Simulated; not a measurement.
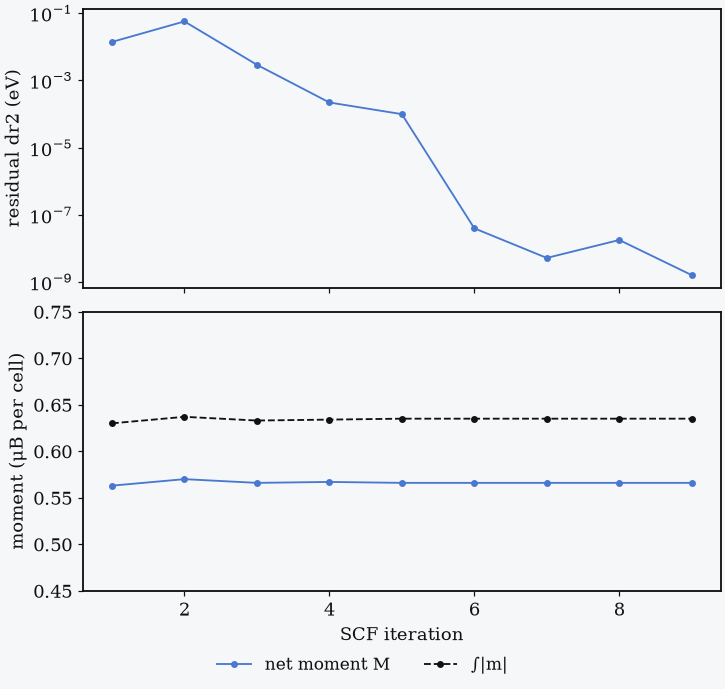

The plot shows the SCF iterations of a calculation: density residual dr2, magnetic moments. The run starts from the density of an earlier run. dr2 is the charge part; the magnetisation has a residual of its own.

- system: Ni (I4/mmm, 1 atom in the cell; z stretched by +2 % at fixed volume)
- method: unnamed code, DFT, PBE, all-electron PAW with datasets made for the crystal, scalar-relativistic; cutoff 340 eV, 18×18×18 k-mesh, Fermi–Dirac smearing of 0.08 eV, collinear spins

Did the calculation converge?

Converged, in 9 iterations. The residual falls unevenly and jumps up by a factor of two or more twice on the way down.

How do the moments develop?

The net moment goes from 0.56 to 0.57 μB per cell. ∫|m| ends at 0.6 μB.

Timing: the run behind this took 1.8 min on one thread (processor not recorded). The program was a development build.
